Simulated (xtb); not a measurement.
## CH5NSn: geometry relaxation (part 1 of 3)

CH5NSn, SMILES [CH3][Sn][NH2], computed with GFN2-xTB (xtb 6.7.1 later snapshot).

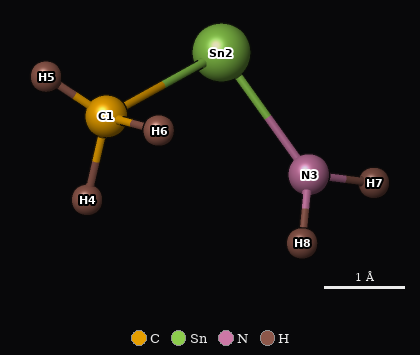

The starting structure (ball-and-stick view, seen at a tilt; atoms are numbered from 1 in the order of the input). Sticks mark near contacts.

## The input (start.xyz)
```
8

C     -0.774270     1.015310    -0.659660
Sn     1.339320     0.608950     0.175230
N      1.056140    -1.188100     0.709770
H     -1.019250     0.093810    -1.271130
H     -0.935740     1.815500    -1.118820
H     -1.424980     0.890980     0.227190
H      1.724480    -1.793490     1.173630
H      0.170530    -1.717260     0.643840
```

## File .CHRG
```
0
```

## File .UHF
```
0
```

Run on 1 thread of Arm Neoverse V2, 24 GiB of memory available, shared host.

Launched with:
```bash
xtb --gfn 2 -o normal -P 1 -- start.xyz > run.log 2> xtb.err
```

## Log
```
* xtb version 6.7.1
   ID    Z sym.   atoms
    1    6 C      1
    2   50 Sn     2
    3    7 N      3
    4    1 H      4-8

           -------------------------------------------------
          |                Calculation Setup                |
           -------------------------------------------------

          program call               : xtb --gfn 2 -o normal -P 1 -- start.xyz
          coordinate file            : start.xyz
          omp threads                :                     1

           -------------------------------------------------
          |                 G F N 2 - x T B                 |
           -------------------------------------------------

      * Hamiltonian:
        H0-scaling (s, p, d)           1.850000    2.230000    2.230000
        zeta-weighting                 0.500000
      * Dispersion:
        s8                             2.700000
        a1                             0.520000
        a2                             5.000000
        s9                             5.000000
      * Repulsion:
        kExp                           1.500000    1.000000
        rExp                           1.000000
      * Coulomb:
        alpha                          2.000000
        third order                    shell-resolved
        anisotropic                    true
        a3                             3.000000
        a5                             4.000000
        cn-shift                       1.200000
        cn-exp                         4.000000
        max-rad                        5.000000

          ...................................................
          :                      SETUP                      :
          :.................................................:
          :  # basis functions                  23          :
          :  # atomic orbitals                  22          :
          :  # shells                           12          :
          :  # electrons                        18          :
          :  max. iterations                   250          :
          :  Hamiltonian                  GFN2-xTB          :
          :  restarted?                      false          :
          :  GBSA solvation                  false          :
          :  PC potential                    false          :
          :  electronic temp.          300.0000000     K    :
          :  accuracy                    1.0000000          :
          :  -> integral cutoff          0.2500000E+02      :
          :  -> integral neglect         0.1000000E-07      :
          :  -> SCF convergence          0.1000000E-05 Eh   :
          :  -> wf. convergence          0.1000000E-03 e    :
          :  Broyden damping             0.4000000          :
          :  net charge                          0          :
          :  unpaired electrons                  0          :
          ...................................................

 iter      E             dE          RMSdq      gap      omega  full diag
   1     -8.2142284 -0.821423E+01  0.212E+01    2.26       0.0  T
   2     -8.8773777 -0.663149E+00  0.220E+01    6.66       1.0  T
   3     -9.5832366 -0.705859E+00  0.611E+00    4.22       1.0  T
   4     -9.6767865 -0.935499E-01  0.467E+00    3.79       1.0  T
   5     -9.6875295 -0.107431E-01  0.426E+00    3.95       1.0  T
   6     -9.8016099 -0.114080E+00  0.559E+00    2.94       1.0  T
   7     -9.8030074 -0.139756E-02  0.223E+00    3.48       1.0  T
   8     -9.8058064 -0.279894E-02  0.664E-01    3.33       1.0  T
   9     -9.8063973 -0.590943E-03  0.195E-01    3.25       1.0  T
  10     -9.8064168 -0.194908E-04  0.178E-01    3.25       1.0  T
  11     -9.8064222 -0.540708E-05  0.357E-02    3.27       1.0  T
  12     -9.8064258 -0.361965E-05  0.102E-02    3.27       3.5  T
  13     -9.8064260 -0.217169E-06  0.474E-03    3.27       7.5  T
  14     -9.8064261 -0.871863E-07  0.538E-04    3.27      65.7  T
  15     -9.8064261 -0.278622E-09  0.387E-04    3.27      91.2  T

   *** convergence criteria satisfied after 15 iterations ***

         #    Occupation            Energy/Eh            Energy/eV
      -------------------------------------------------------------
         1        2.0000           -0.7736139             -21.0511
       ...           ...                  ...                  ...
         3        2.0000           -0.5444229             -14.8145
         4        2.0000           -0.4994724             -13.5913
         5        2.0000           -0.4455503             -12.1240
         6        2.0000           -0.4349457             -11.8355
         7        2.0000           -0.4302339             -11.7073
         8        2.0000           -0.3873032             -10.5391
         9        2.0000           -0.3490423              -9.4979 (HOMO)
        10                         -0.2290084              -6.2316 (LUMO)
        11                         -0.1380810              -3.7574
        12                         -0.1038282              -2.8253
        13                         -0.0492273              -1.3395
        14                         -0.0420053              -1.1430
       ...                                ...                  ...
        22                          0.6138408              16.7035
      -------------------------------------------------------------
                  HL-Gap            0.1200339 Eh            3.2663 eV
             Fermi-level           -0.2890254 Eh           -7.8648 eV

 SCC (total)                   0 d,  0 h,  0 min,  0.003 sec
 SCC setup                      ...        0 min,  0.000 sec (  1.703%)
 Dispersion                     ...        0 min,  0.000 sec (  0.813%)
 classical contributions        ...        0 min,  0.000 sec (  0.156%)
 integral evaluation            ...        0 min,  0.000 sec ( 11.272%)
 iterations                     ...        0 min,  0.002 sec ( 65.474%)
 molecular gradient             ...        0 min,  0.001 sec ( 18.679%)
 printout                       ...        0 min,  0.000 sec (  1.628%)

         :::::::::::::::::::::::::::::::::::::::::::::::::::::
         ::                     SUMMARY                     ::
         :::::::::::::::::::::::::::::::::::::::::::::::::::::
         :: total energy              -9.681198768122 Eh    ::
         :: gradient norm              0.247769399108 Eh/a0 ::
         :: HOMO-LUMO gap              3.266288600337 eV    ::
         ::.................................................::
         :: SCC energy                -9.806425629615 Eh    ::
         :: -> isotropic ES            0.016711650907 Eh    ::
         :: -> anisotropic ES          0.003789234097 Eh    ::
         :: -> anisotropic XC          0.002950624344 Eh    ::
         :: -> dispersion             -0.003756911573 Eh    ::
         :: repulsion energy           0.125226861493 Eh    ::
         :: add. restraining           0.000000000000 Eh    ::
         :: total charge               0.000000000000 e     ::
         :::::::::::::::::::::::::::::::::::::::::::::::::::::

      -----------------------------------------------------------
     |                   =====================                   |
     |                        A N C O P T                        |
     |                   =====================                   |
     |               Approximate Normal Coordinate               |
     |                Rational Function Optimizer                |
      -----------------------------------------------------------

          ...................................................
          :                      SETUP                      :
          :.................................................:
          :   optimization level            normal          :
          :   max. optcycles                   200          :
          :   ANC micro-cycles                  20          :
          :   degrees of freedom                18          :
          :.................................................:
          :   RF solver                   davidson          :
          :   write xtbopt.log                true          :
          :   linear?                        false          :
          :   energy convergence         0.5000000E-05 Eh   :
          :   grad. convergence          0.1000000E-02 Eh/α :
          :   maximum RF displ.          1.0000000          :
          :   Hlow (freq-cutoff)         0.1000000E-01      :
          :   Hmax (freq-cutoff)         5.0000000          :
          :   S6 in model hess.         20.0000000          :
          ...................................................

generating ANC from exact Hessian ...
Using Lindh-Hessian (1995)
 Shifting diagonal of input Hessian by    8.9346494605143639E-003
 Lowest  eigenvalues of input Hessian
    0.000000    0.000000    0.000000    0.000000    0.000000    0.000000
    0.010000    0.010111    0.010223    0.011338    0.013376    0.017780
    0.042839    0.090791    0.110363    0.191790    0.198954    0.221459
 Highest eigenvalues
    0.380852    0.654607    0.994891    1.216291    1.267325    1.507295

........................................................................
.............................. CYCLE    1 ..............................
........................................................................

 iter      E             dE          RMSdq      gap      omega  full diag
   1     -9.8064261 -0.980643E+01  0.276E-05    3.27       0.0  T
   2     -9.8064261  0.905942E-13  0.221E-05    3.27    1601.1  T
   3     -9.8064261 -0.103029E-12  0.132E-05    3.27    2673.8  T
     SCC iter.                  ...        0 min,  0.000 sec
     gradient                   ...        0 min,  0.000 sec
 * total energy  :    -9.6811988 Eh     change       -0.8398047E-09 Eh
   gradient norm :     0.2477711 Eh/α   predicted     0.0000000E+00 (-100.00%)
   displ. norm   :     0.2555062 α      lambda       -0.4762501E-01
   maximum displ.:     0.1480042 α      in ANC's #18, #10, #13, ...

........................................................................
.............................. CYCLE    2 ..............................
........................................................................

 iter      E             dE          RMSdq      gap      omega  full diag
   1     -9.8015593 -0.980156E+01  0.165E+00    3.21       0.0  T
   2     -9.8020148 -0.455485E-03  0.126E+00    3.25       1.0  T
   3     -9.8022184 -0.203571E-03  0.555E-01    3.31       1.0  T
   4     -9.8014256  0.792764E-03  0.110E+00    3.19       1.0  T
   5     -9.8025995 -0.117388E-02  0.496E-02    3.27       1.0  T
   6     -9.8026000 -0.535276E-06  0.108E-02    3.27       3.3  T
   7     -9.8026002 -0.119365E-06  0.552E-03    3.27       6.4  T
   8     -9.8026002  0.155346E-09  0.359E-03    3.27       9.8  T
   9     -9.8026002 -0.268118E-08  0.731E-04    3.27      48.4  T
  10     -9.8026002 -0.974616E-10  0.823E-05    3.27     429.4  T
     SCC iter.                  ...        0 min,  0.001 sec
     gradient                   ...        0 min,  0.000 sec
 * total energy  :    -9.7071583 Eh     change       -0.2595951E-01 Eh
   gradient norm :     0.0493287 Eh/α   predicted    -0.2536706E-01 (  -2.28%)
   displ. norm   :     0.1526266 α      lambda       -0.2910596E-02
   maximum displ.:     0.0840432 α      in ANC's #3, #6, #5, ...

........................................................................
.............................. CYCLE    3 ..............................
........................................................................

 iter      E             dE          RMSdq      gap      omega  full diag
   1     -9.8045627 -0.980456E+01  0.596E-01    3.28       0.0  T
   2     -9.8046632 -0.100500E-03  0.602E-01    3.33       1.0  T
   3     -9.8046794 -0.162158E-04  0.447E-01    3.33       1.0  T
   4     -9.8046116  0.678402E-04  0.183E-01    3.31       1.0  T
   5     -9.8046821 -0.705769E-04  0.690E-02    3.33       1.0  T
   6     -9.8046819  0.194261E-06  0.237E-02    3.32       1.5  T
   7     -9.8046825 -0.554918E-06  0.638E-03    3.32       5.5  T
   8     -9.8046825 -0.491910E-07  0.251E-03    3.32      14.1  T
   9     -9.8046825 -0.364439E-09  0.487E-04    3.32      72.6  T
  10     -9.8046825 -0.600302E-10  0.338E-05    3.32    1045.5  T
     SCC iter.                  ...        0 min,  0.001 sec
     gradient                   ...        0 min,  0.000 sec
 * total energy  :    -9.7085865 Eh     change       -0.1428182E-02 Eh
   gradient norm :     0.0157055 Eh/α   predicted    -0.1489199E-02 (   4.27%)
   displ. norm   :     0.1520334 α      lambda       -0.1369811E-02
   maximum displ.:     0.1095422 α      in ANC's #6, #7, #4, ...

........................................................................
.............................. CYCLE    4 ..............................
........................................................................

 iter      E             dE          RMSdq      gap      omega  full diag
   1     -9.8033451 -0.980335E+01  0.602E-01    3.33       0.0  T
   2     -9.8032976  0.474974E-04  0.623E-01    3.28       1.0  T
   3     -9.8034049 -0.107302E-03  0.373E-01    3.30       1.0  T
   4     -9.8034053 -0.409375E-06  0.448E-02    3.29       1.0  T
   5     -9.8034046  0.706526E-06  0.353E-02    3.30       1.0  T
   6     -9.8034063 -0.162615E-05  0.147E-02    3.30       2.4  T
   7     -9.8034063 -0.610952E-07  0.522E-03    3.30       6.8  T
   8     -9.8034063 -0.534767E-09  0.144E-03    3.30      24.5  T
   9     -9.8034063 -0.937797E-09  0.353E-04    3.30     100.0  T
  10     -9.8034063 -0.505214E-10  0.216E-05    3.30    1636.8  T
     SCC iter.                  ...        0 min,  0.001 sec
     gradient                   ...        0 min,  0.001 sec
 * total energy  :    -9.7088666 Eh     change       -0.2801287E-03 Eh
   gradient norm :     0.0099220 Eh/α   predicted    -0.7007380E-03 ( 150.15%)
   displ. norm   :     0.0746604 α      lambda       -0.3504848E-03
   maximum displ.:     0.0439246 α      in ANC's #5, #6, #3, ...

........................................................................
.............................. CYCLE    5 ..............................
........................................................................

 iter      E             dE          RMSdq      gap      omega  full diag
   1     -9.8034027 -0.980340E+01  0.475E-01    3.30       0.0  T
   2     -9.8033964  0.631149E-05  0.380E-01    3.32       1.0  T
   3     -9.8032843  0.112123E-03  0.252E-01    3.28       1.0  T
   4     -9.8034118 -0.127530E-03  0.170E-02    3.31       2.1  T
   5     -9.8034122 -0.395009E-06  0.127E-02    3.31       2.8  T
   6     -9.8034123 -0.511834E-07  0.781E-03    3.31       4.5  T
   7     -9.8034123 -0.533829E-07  0.109E-03    3.31      32.4  T
   8     -9.8034123 -0.136563E-09  0.267E-04    3.31     132.3  T
   9     -9.8034123 -0.304645E-11  0.994E-05    3.31     355.9  T
     SCC iter.                  ...        0 min,  0.001 sec
     gradient                   ...        0 min,  0.000 sec
 * total energy  :    -9.7090371 Eh     change       -0.1705490E-03 Eh
   gradient norm :     0.0015644 Eh/α   predicted    -0.1762206E-03 (   3.33%)
   displ. norm   :     0.0633279 α      lambda       -0.2981531E-04
   maximum displ.:     0.0549041 α      in ANC's #5, #3, #1, ...

........................................................................
.............................. CYCLE    6 ..............................
........................................................................

 iter      E             dE          RMSdq      gap      omega  full diag
   1     -9.8030195 -0.980302E+01  0.438E-01    3.31       0.0  T
   2     -9.8030195  0.499061E-07  0.271E-01    3.32       1.0  T
   3     -9.8029978  0.217127E-04  0.126E-01    3.30       1.0  T
   4     -9.8030206 -0.228338E-04  0.639E-03    3.31       5.5  T
   5     -9.8030206 -0.121325E-07  0.123E-03    3.31      28.8  T
   6     -9.8030206 -0.500622E-09  0.407E-04    3.31      86.8  T
   7     -9.8030206  0.338645E-10  0.193E-04    3.31     183.0  T
     SCC iter.                  ...        0 min,  0.001 sec
     gradient                   ...        0 min,  0.000 sec
 * total energy  :    -9.7090256 Eh     change        0.1155241E-04 Eh
   gradient norm :     0.0024326 Eh/α   predicted    -0.1493362E-04 (-229.27%)
   displ. norm   :     0.0250724 α      lambda       -0.2921914E-04
   maximum displ.:     0.0230018 α      in ANC's #5, #1, #2, ...

........................................................................
.............................. CYCLE    7 ..............................
........................................................................
```

Time and hardware: the xtb run behind this (8 atoms in its input) needed 0.04 s (wall time) on one thread of Arm Neoverse V2. The machine was shared with other jobs, which can slow a run.
